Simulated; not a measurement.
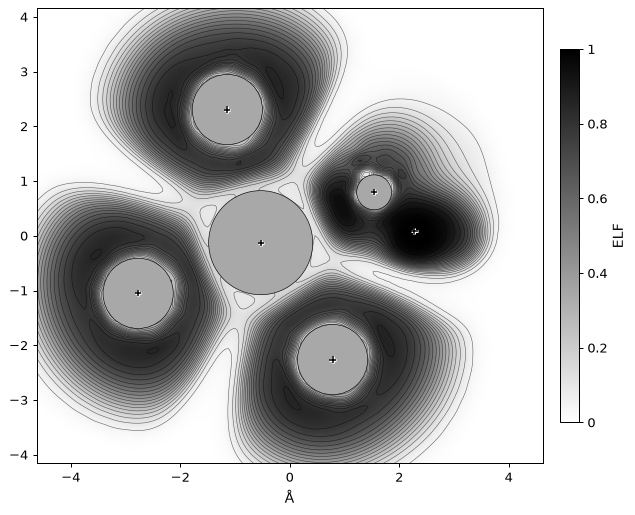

The ELF on a plane through atoms (crosses mark nuclei in the plane; grey discs cover the cores).

Level of theory: UKS PBE0-D4/def2-TZVP.

Candidates:
A. F₂FeH₈O₄ (charge +2, quintet)
B. Br₃FeH₉N₃ (sextet)
C. C₆H₉MnS₆ (quintet)

Q: Which candidate gave the map?

A: Candidate B: Br₃FeH₉N₃ on the plane of atoms Fe1, N5 and H8, which holds Fe, Br, N and H. Fe–Br (2.42 Å): the ELF peaks at about 0.80 in the valence shell of Br, 1.0 Å from its nucleus, and is about 0.55 at the midpoint. N–H (1.02 Å): the ELF climbs to about 1 towards the hydrogen, as it does in any bond to H: a covalent bond by its length.

Cost: 3 timed runs behind this (PBE0-D4/def2-TZVP single point) took 19 to 74 s of wall time each, on 4 to 8 threads of various Arm Neoverse and Intel Xeon processors. Shared hosts; development build.
